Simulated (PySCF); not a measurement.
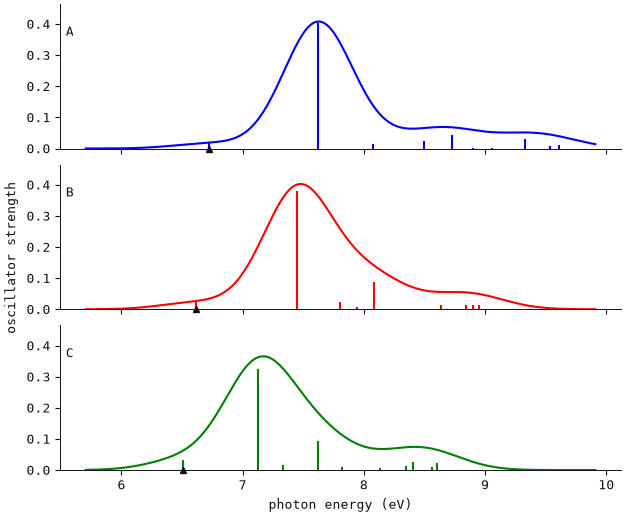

Vertical TDDFT spectra of C₅H₁₀O, SMILES C=C(C)COC at one geometry and several levels (PySCF, at a PBE0-D3(BJ)/def2-SVP geometry (no frequency check)); sticks with Gaussians of 1/e half-width 0.40 eV, the triangle marks S1, which has the same leading orbital pair at all these levels. Only the lowest states were computed, so the high end is incomplete.

> The levels are PBE0/6-31G(d), PBE0/def2-SVP and PBE0/def2-TZVP. Which panel is which?

A: PBE0/6-31G(d) (S1 at 6.73 eV); B: PBE0/def2-SVP (S1 at 6.62 eV); C: PBE0/def2-TZVP (S1 at 6.50 eV).

Caveats, for all or some of the runs: 6-31G(d) has no diffuse functions, so states with Rydberg character are missing or too high; core orbitals are frozen in the response; def2-SVP has no diffuse functions, so states with Rydberg character are missing or too high; def2-TZVP has no diffuse functions, so states with Rydberg character are missing or too high; one conformer of a flexible molecule; states above the negative HOMO energy depend on the basis.

Wall times with 16 atoms in the input: TDDFT PBE0/6-31G*, 12 s; TDDFT PBE0/def2-SVP, 16 s; TDDFT PBE0/def2-TZVP, 37 s. They ran on one thread of Arm Neoverse V1. This isn't a like-for-like benchmark. The hosts were shared with other jobs, which can slow a run.
